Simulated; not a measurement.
# GaC2N2: one candidate of a structure search

Aim: relax a trial structure of GaC2N2 and see where it ends.

Program: an electronic-structure code. Level of theory: DFT PBE, scalar-relativistic, plane waves, PAW. These are calculated values, not measurements.

**1. Starting point**

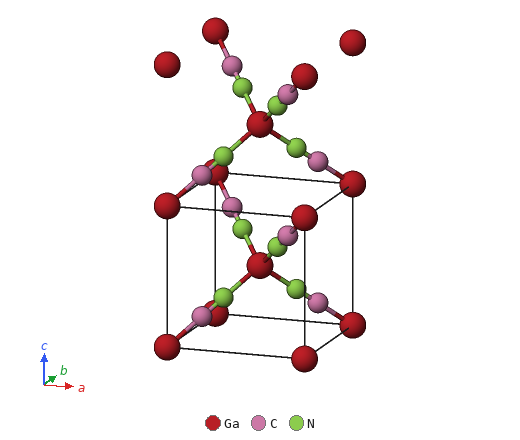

Start, viewed slightly off an axis; gallium red, carbon pink, nitrogen green. 1×1×2 cells are drawn. Atoms on the faces are drawn again on the opposite ones.

Structure file:

```cif
data_structure
_symmetry_space_group_name_H-M 'P 1'
_symmetry_Int_Tables_number 1
_cell_length_a 5.8324
_cell_length_b 5.8324
_cell_length_c 5.8324
_cell_angle_alpha 90.000
_cell_angle_beta 90.000
_cell_angle_gamma 90.000
_cell_volume 198.40
loop_
_atom_site_label
_atom_site_type_symbol
_atom_site_fract_x
_atom_site_fract_y
_atom_site_fract_z
_atom_site_occupancy
Ga1 Ga 0.00000 0.00000 0.00000 1
Ga2 Ga 0.50000 0.50000 0.50000 1
C1 C 0.18769 0.18769 0.18769 1
C2 C 0.18769 0.81231 0.81231 1
C3 C 0.81231 0.18769 0.81231 1
C4 C 0.81231 0.81231 0.18769 1
N1 N 0.30350 0.30350 0.30350 1
N2 N 0.30350 0.69650 0.69650 1
N3 N 0.69650 0.30350 0.69650 1
N4 N 0.69650 0.69650 0.30350 1
```

The cell is invented: two interpenetrating cyanide-bridged diamond nets (P-43m, No. 215). Lengths come from tabulated atomic sizes and are only a guess.

**2. Probe: one point on a coarse mesh**

input.yaml

```yaml
crystal:
  lattice:
    - [5.83239242, 0.0, 0.0]
    - [0.0, 5.83239242, 0.0]
    - [0.0, 0.0, 5.83239242]
  atoms:
    - { symbol: Ga, position: [0.0, 0.0, 0.0] }
    - { symbol: Ga, position: [0.5, 0.5, 0.5] }
    - { symbol: C, position: [0.18768561, 0.18768561, 0.18768561] }
    - { symbol: C, position: [0.18768561, 0.81231439, 0.81231439] }
    - { symbol: C, position: [0.81231439, 0.18768561, 0.81231439] }
    - { symbol: C, position: [0.81231439, 0.81231439, 0.18768561] }
    - { symbol: "N", position: [0.30350426, 0.30350426, 0.30350426] }
    - { symbol: "N", position: [0.30350426, 0.69649574, 0.69649574] }
    - { symbol: "N", position: [0.69649574, 0.30350426, 0.69649574] }
    - { symbol: "N", position: [0.69649574, 0.69649574, 0.30350426] }
basis:
  ecutwfc: 420
kpoints:
  mp_grid: { grid: [4, 4, 4] }
hamiltonian:
  xc: pbe
scf:
  occupations: { method: gaussian, width: 0.1 }
  lower_state_search: "off"
output:
  forces: true
  stress: true
  eigenvalues: true
```

Command:

```
dft run input.yaml --threads 1 --pin off --max-ram 2560MiB --backend cpu --events-out ev --progress --plain --runs-dir out
```

The program printed, shortened:

```text
Warning: RAYON_NUM_THREADS=1 ignored (pool sized by the plan → 1); use --threads N
[...]
Pseudopotentials: kind: paw
Pseudopotential: Ga, paw, valence charge 13, recommended cutoff 420 eV (normal), Ga.paw
Pseudopotential: C, paw, valence charge 4, recommended cutoff 420 eV (normal), C.paw
Pseudopotential: N, paw, valence charge 5, recommended cutoff 420 eV (normal), N.paw
Functional definition: PBE
[...]
Crystal: 10 atoms, lattice volume = 198.399 Å³
Basis set: ecut = 420 eV, 3887 PW (Γ), exchange–correlation on 80×80×80 points (8 copies of the dense FFT grid, shifted against one another)
Bands: 41, of which v1, the nominal top of the filled ones, is band 31 counted from 1 (30 counted from 0)
Symmetry: 24 space group operations
[...]
Entropy (-TS):   -0.051594 eV (-5.159 meV/atom)
Fermi energy:    3.884912 eV
[...]
--- Forces (eV/Å), atoms counted from 1 ---
  atom   1  Ga    -0.00000000    -0.00000000     0.00000000
  atom   2  Ga     0.00000000    -0.00000000     0.00000000
  atom   3  C     -0.12133540    -0.12133540    -0.12133540
  atom   4  C     -0.12133540     0.12133540     0.12133540
  atom   5  C      0.12133540    -0.12133540     0.12133540
  atom   6  C      0.12133540     0.12133540    -0.12133540
  atom   7  N      1.62597430     1.62597430     1.62597430
  atom   8  N      1.62597430    -1.62597430    -1.62597430
[...]
--- Stress (GPa, compression-positive) ---
        1.465600       0.000000       0.000000
        0.000000       1.465600       0.000000
        0.000000      -0.000000       1.465600
  P = ⅓ Tr σ = 1.4656 GPa (14.656 kbar)
--- Band table (eV; the first three rows and the last of 10) ---
[...]
```

Wall time 4.2 s (1 thread of AMD EPYC 9R14 (Zen 4), shared host); peak memory 0.43 GiB.

Read-out: pressure 1.5 GPa, largest force 2.82 eV/Å, gap on this mesh none (metal). A cheap, loose relaxation comes first.

**3. Spin check on a coarse mesh**

input.yaml

```yaml
crystal:
  lattice:
    - [5.83239242, 0.0, 0.0]
    - [0.0, 5.83239242, 0.0]
    - [0.0, 0.0, 5.83239242]
  atoms:
    - { symbol: Ga, position: [0.0, 0.0, 0.0] }
    - { symbol: Ga, position: [0.5, 0.5, 0.5] }
    - { symbol: C, position: [0.18768561, 0.18768561, 0.18768561], spin: 1.0 }
    - { symbol: C, position: [0.18768561, 0.81231439, 0.81231439], spin: 1.0 }
    - { symbol: C, position: [0.81231439, 0.18768561, 0.81231439], spin: 1.0 }
    - { symbol: C, position: [0.81231439, 0.81231439, 0.18768561], spin: 1.0 }
    - { symbol: "N", position: [0.30350426, 0.30350426, 0.30350426], spin: 1.0 }
    - { symbol: "N", position: [0.30350426, 0.69649574, 0.69649574], spin: 1.0 }
    - { symbol: "N", position: [0.69649574, 0.30350426, 0.69649574], spin: 1.0 }
    - { symbol: "N", position: [0.69649574, 0.69649574, 0.30350426], spin: 1.0 }
basis:
  ecutwfc: 420
kpoints:
  mp_grid: { grid: [4, 4, 4] }
hamiltonian:
  xc: pbe
scf:
  occupations: { method: gaussian, width: 0.1 }
  lower_state_search: "off"
output:
  forces: true
  stress: true
  eigenvalues: true
  populations: true
magnetization:
  spin_polarized: true
```

Command:

```
dft run input.yaml --threads 1 --pin off --max-ram 2560MiB --backend cpu --events-out ev --progress --plain --runs-dir out
```

The program printed, shortened:

```text
[...]
SCF converged after 20 iterations
Magnetization: 0.8158 μB (31.4079 up, 30.5921 down)
Absolute magnetization: 0.8285 μB (∫|ρ↑−ρ↓|, with the PAW one-centre terms)
Spin contamination: 0.0004 ħ² per cell (⟨S²⟩ above its minimum at these occupations)
[...]
Free energy (F): -10098.937548 eV
[...]
E sigma→0 (E₀):  -10098.918804 eV
Entropy (-TS):   -0.037487 eV (-3.749 meV/atom)
Fermi energy:    3.894043 eV
[...]
--- Löwdin populations: 10 sites ---
  site symbol       q [e]    m [muB]
     0     Ga     12.5253     0.0734
     1     Ga     12.1955     0.1004
     2      C      4.0101     0.1068
     3      C      4.0101     0.1068
     4      C      4.0101     0.1068
     5      C      4.0101     0.1068
     6      N      5.1909     0.0473
     7      N      5.1909     0.0473
     8      N      5.1909     0.0473
     9      N      5.1909     0.0473
  spilling = 0.007662 (of n_electrons = 62.000000)
```

It took 18 s on 1 thread of AMD EPYC 9R14 (Zen 4), shared host; peak memory 0.5 GiB.

By site:

| atom | moment in the atom's sphere (μB) | Löwdin electrons |
| --- | --- | --- |
| Ga1 | 0.01 | 12.53 |
| Ga2 | 0.01 | 12.20 |
| C3 | 0.02 | 4.01 |
| C4 | 0.02 | 4.01 |
| C5 | 0.02 | 4.01 |
| C6 | 0.02 | 4.01 |
| N7 | 0.02 | 5.19 |
| N8 | 0.02 | 5.19 |
| N9 | 0.02 | 5.19 |
| N10 | 0.02 | 5.19 |

The Löwdin counts miss 0.48 of the 62 electrons, which the atomic orbitals do not span, so they are no charges.

The same cell is solved with trial moments on C and N. The largest site moment that stays is 0.02 μB and the cell's total 0.82 μB. The workflow keeps spin only above 0.25 μB on a site, so the next run goes without spin, although a moment survived, so a magnetic state may lie a little lower.

[end of part 1 of 3]
